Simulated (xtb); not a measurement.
# Run report: ZnH, energy and gradient calculation

- system: ZnH, multiplicity 2, SMILES [ZnH]
- method: GFN1-xTB, GBSA solvent thf (xtb 6.7.1)

The geometry was optimised with GFN1-xTB.

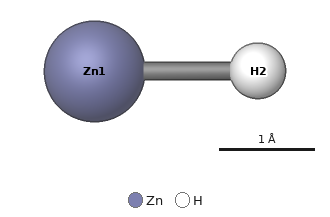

Fig. 1: The structure (ball-and-stick view, seen on its broad side; atoms are numbered from 1 in the order of the input). Sticks mark near contacts. Bond lengths as drawn: H–Zn 1.73 Å.

**Input file (input.xyz)**
```
2

Zn     0.736367    -0.265878     0.368412
H     -0.736367     0.265878    -0.368412
```

**File xcontrol**
```
$gbsa
   gbsagrid=tight
$end
```

Run as:
```bash
xtb input.xyz --input xcontrol --gbsa thf --gfn 1 --grad -u 1 > input.out 2> xtb.err
```

**Log**
```
* xtb version 6.7.1
   ID    Z sym.   atoms
    1   30 Zn     1
    2    1 H      2

           -------------------------------------------------
          |                Calculation Setup                |
           -------------------------------------------------

          program call               : xtb input.xyz --input xcontrol --gbsa thf --gfn 1 --grad -u 1
          coordinate file            : input.xyz
          omp threads                :                     1

           -------------------------------------------------
          |                 G F N 1 - x T B                 |
           -------------------------------------------------

      * Hamiltonian:
        H0-scaling (s, p, d)           1.850000    2.250000    2.000000
        zeta-weighting                 0.000000
      * Dispersion:
        s8                             2.400000
        a1                             0.630000
        a2                             5.000000
        s9                             0.000000
      * Repulsion:
        kExp                           1.500000
        rExp                           1.000000
      * Coulomb:
        alpha                          2.000000
        third order                    atomic
        anisotropic                    false
      * Halogen bond correction:
        rad-scale                      1.300000
        damping                        0.440000

      * Solvation model:               GBSA
        Solvent                        thf
        Parameter file                 internal GFN1-xTB/GBSA
        Dielectric constant                1.0000E+01
        Reference state                gsolv [1 M gas/solution]
        Free energy shift                  2.8487E-03 Eh       1.7876E+00 kcal/mol
        Temperature                        2.9815E+02 K
        Density                            8.8300E-01 kg/L
        Solvent mass                       7.2106E+01 g/mol
        Interaction kernel             Still
        Born radius scaling (c1)           1.6158E+00
        Born radii integrator          GBOBC
        Born offset                        0.0000E+00 a0       0.0000E+00 AA
        H-bond correction              true
        Ion screening                  false
        Surface tension                    1.0000E-05 Eh       1.5569E+01 dyn/cm
        Grid points                               974 per atom

          ...................................................
          :                      SETUP                      :
          :.................................................:
          :  # basis functions                   6          :
          :  # atomic orbitals                   6          :
          :  # shells                            4          :
          :  # electrons                         3          :
          :  # halogen bonds                     0          :
          :  max. iterations                   250          :
          :  Hamiltonian                  GFN1-xTB          :
          :  restarted?                      false          :
          :  GBSA solvation                   true          :
          :  PC potential                    false          :
          :  electronic temp.          300.0000000     K    :
          :  accuracy                    1.0000000          :
          :  -> integral cutoff          0.2500000E+02      :
          :  -> integral neglect         0.1000000E-07      :
          :  -> SCF convergence          0.1000000E-05 Eh   :
          :  -> wf. convergence          0.2000000E-04 e    :
          :  Broyden damping             0.4000000          :
          :  net charge                          0          :
          :  unpaired electrons                  1          :
          ...................................................

 iter      E             dE          RMSdq      gap      omega  full diag
   1     -1.3148057 -0.131481E+01  0.410E+00    4.67       0.0  T
   2     -1.3148195 -0.138293E-04  0.244E+00    4.66       1.0  T
   3     -1.3148200 -0.462507E-06  0.404E-02    4.65       1.8  T
   4     -1.3148207 -0.730235E-06  0.869E-04    4.65      81.4  T
   5     -1.3148207 -0.200343E-09  0.106E-06    4.65   66769.7  T
   6     -1.3148207  0.000000E+00  0.396E-07    4.65  100000.0  T

   *** convergence criteria satisfied after 6 iterations ***

         #    Occupation            Energy/Eh            Energy/eV
      -------------------------------------------------------------
         1        2.0000           -0.4624117             -12.5829
         2        1.0000           -0.3436277              -9.3506 (HOMO)
         3                         -0.1725670              -4.6958 (LUMO)
         4                         -0.1725670              -4.6958
         5                         -0.0569875              -1.5507
         6                          0.2327507               6.3335
      -------------------------------------------------------------
                  HL-Gap            0.1710607 Eh            4.6548 eV
             Fermi-level           -0.3305585 Eh           -8.9950 eV

 SCC (total)                   0 d,  0 h,  0 min,  0.015 sec
 SCC setup                      ...        0 min,  0.000 sec (  1.755%)
 Dispersion                     ...        0 min,  0.000 sec (  0.137%)
 classical contributions        ...        0 min,  0.000 sec (  0.073%)
 integral evaluation            ...        0 min,  0.000 sec (  1.338%)
 iterations                     ...        0 min,  0.014 sec ( 93.990%)
 molecular gradient             ...        0 min,  0.000 sec (  1.798%)
 printout                       ...        0 min,  0.000 sec (  0.810%)

         :::::::::::::::::::::::::::::::::::::::::::::::::::::
         ::                     SUMMARY                     ::
         :::::::::::::::::::::::::::::::::::::::::::::::::::::
         :: total energy              -1.314111560375 Eh    ::
         :: total w/o Gsasa/hb        -1.293015197866 Eh    ::
         :: gradient norm              0.001749775356 Eh/a0 ::
         :: HOMO-LUMO gap              4.654799555546 eV    ::
         ::.................................................::
         :: SCC energy                -1.314820727932 Eh    ::
         :: -> electrostatic           0.003025295446 Eh    ::
         :: -> Gsolv                  -0.021880106787 Eh    ::
         ::    -> Gelec               -0.000783744278 Eh    ::
         ::    -> Gsasa               -0.023624734632 Eh    ::
         ::    -> Ghb                 -0.000320336786 Eh    ::
         ::    -> Gshift               0.002848708909 Eh    ::
         :: repulsion energy           0.000874769627 Eh    ::
         :: dispersion energy         -0.000165602070 Eh    ::
         :: halogen bond corr.         0.000000000000 Eh    ::
         :: add. restraining           0.000000000000 Eh    ::
         :: total charge               0.000000000000 e     ::
         :::::::::::::::::::::::::::::::::::::::::::::::::::::

           -------------------------------------------------
          |                Property Printout                |
           -------------------------------------------------

    * Orbital Energies and Occupations

         #    Occupation            Energy/Eh            Energy/eV
      -------------------------------------------------------------
         1        2.0000           -0.4624117             -12.5829
         2        1.0000           -0.3436277              -9.3506 (HOMO)
         3                         -0.1725670              -4.6958 (LUMO)
         4                         -0.1725670              -4.6958
         5                         -0.0569875              -1.5507
         6                          0.2327507               6.3335
      -------------------------------------------------------------
                  HL-Gap            0.1710607 Eh            4.6548 eV
             Fermi-level           -0.3305585 Eh           -8.9950 eV

  Mulliken/CM5 charges         n(s)   n(p)   n(d)
     1Zn    0.14967  0.14635   1.449  0.401  0.000
     2H    -0.14967 -0.14635   1.150  0.000  0.000

Wiberg/Mayer (AO) data.
largest (>0.10) Wiberg bond orders for each atom

 ---------------------------------------------------------------------------
     #   Z sym  total        # sym  WBO       # sym  WBO       # sym  WBO
 ---------------------------------------------------------------------------
     1  30 Zn   0.918 --     2 H    0.918
     2   1 H    0.918 --     1 Zn   0.918
 ---------------------------------------------------------------------------

Topologies differ in total number of bonds
Writing topology from bond orders to xtbtopo.mol

 dipole moment from electron density (au)
     X       Y       Z
   0.6266  -0.2262   0.3135  total (Debye):    1.871

           -------------------------------------------------
          | TOTAL ENERGY               -1.314111560375 Eh   |
          | GRADIENT NORM               0.001749775356 Eh/α |
          | HOMO-LUMO GAP               4.654799555546 eV   |
           -------------------------------------------------

------------------------------------------------------------------------
------------------------------------------------------------------------
 total:
 *  cpu-time:     0 d,  0 h,  0 min,  0.031 sec
 * ratio c/w:     0.599 speedup
 SCF:
 *  cpu-time:     0 d,  0 h,  0 min,  0.015 sec
 * ratio c/w:     0.953 speedup
```

**Standard error**
```
normal termination of xtb
```

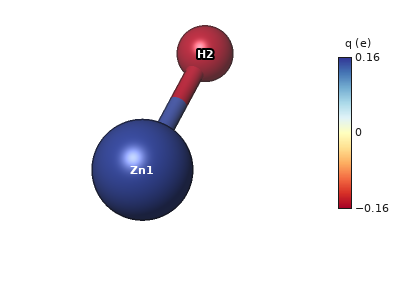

Fig. 2: Mulliken charges, as the colour of each atom (ball-and-stick view, seen at an oblique angle; atoms are numbered from 1 in the order of the input). By element: Zn +0.15 and H −0.15 e.

**Summary**

- outcome: converged
- electrons treated: 3
- total energy: −1.314112 hartree
- dispersion energy: −0.000166 hartree
- solvation energy: −0.021880 hartree
- basis functions: 6
- largest force: 0.064 eV/Å
- dipole moment: 1.87 D
- hardware: 1 thread of Intel Xeon @ 2.50GHz (Skylake/Cascade Lake), 189 GiB of memory available, shared host
- peak memory: 0.073 GiB

**Remarks**

Settings chosen away from the usual ones: method = gfn1-xtb; task = gradient; x = {"surface_grid": "tight"}; geo = {"prev": "A"}; sm = GBSA; solvent = thf. The record of the run, not the program, notes: no spin polarisation: high-spin states lie too high.
